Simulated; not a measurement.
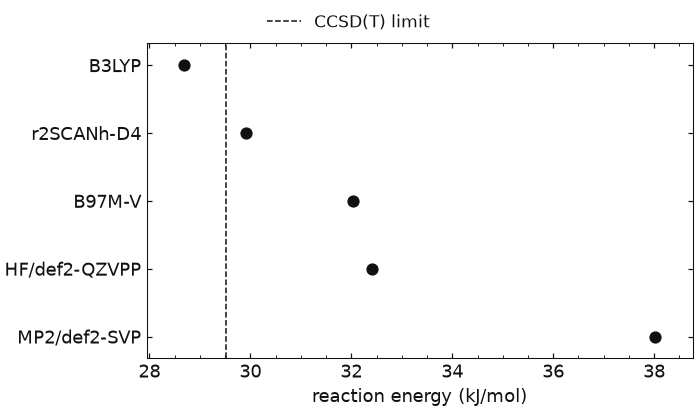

Electronic reaction energy of C₄H₉F (CCC(C)F) + CH₆S₂Si (C[SiH](S)S) → C₂H₈S₂Si (CS[SiH](C)S) + C₃H₇F (CCCF) (SMILES in brackets) at several levels (functionals in def2-TZVPP unless a basis is named), isolated molecules at PBE0-D4 triple-zeta geometries, minima by their frequencies, no zero-point or thermal terms. The line is frozen-core CCSD(T) at the basis limit (MP2 extrapolated from triple and quadruple zeta, plus CCSD(T) less MP2 in a smaller set). No dispersion term is added to B3LYP. The distance of MP2/def2-SVP to the limit includes basis error.

What range do the values span, the line included?

From 28.7 kJ/mol (B3LYP) to 38.0 kJ/mol (MP2/def2-SVP).

Give the values.

| level | kJ/mol | less CCSD(T) limit |
| --- | --- | --- |
| B3LYP | 28.7 | −0.8 |
| r2SCANh-D4 | 29.9 | 0.4 |
| B97M-V | 32.0 | 2.5 |
| HF/def2-QZVPP | 32.4 | 2.9 |
| MP2/def2-SVP | 38.0 | 8.5 |
| CCSD(T) limit | 29.5 | 0.0 |

Note: one conformer of each flexible molecule.
